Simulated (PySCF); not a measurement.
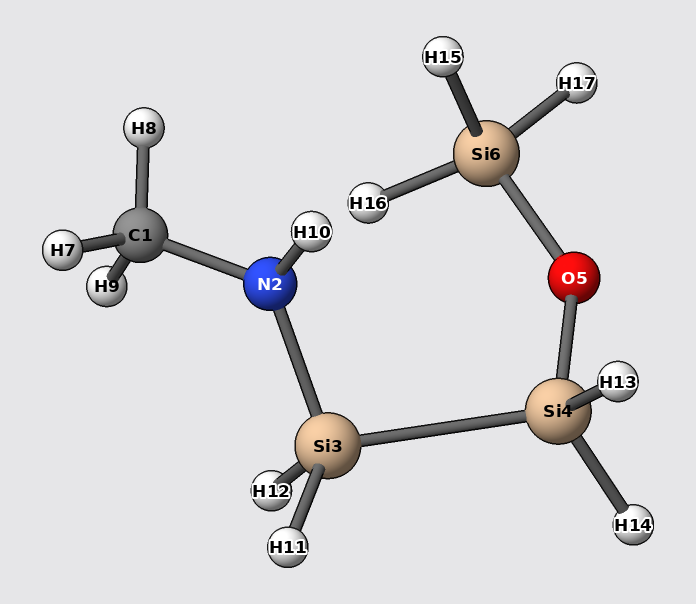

The questions are on IAO charges. Computed geometry: PBE0-D3(BJ)/def2-SVP optimisation. No frequency run is at hand to confirm it as a minimum. Level of theory: PBE0/pcSseg-1, gas phase (PySCF 2.14.0).

Give the IAO charges atom by atom.

```tsv
atom	value (e)
C1	−0.29
N2	−0.66
Si3	0.55
Si4	0.70
O5	−0.87
Si6	0.84
H7	0.12
H8	0.14
H9	0.14
H10	0.25
H11	−0.14
H12	−0.11
H13	−0.13
H14	−0.12
H15	−0.15
H16	−0.15
H17	−0.14
```

Cost: the PBE0/pcSseg-1 NMR shielding run behind this (17 atoms in its input) took 24 s of wall time on one thread (processor not recorded).
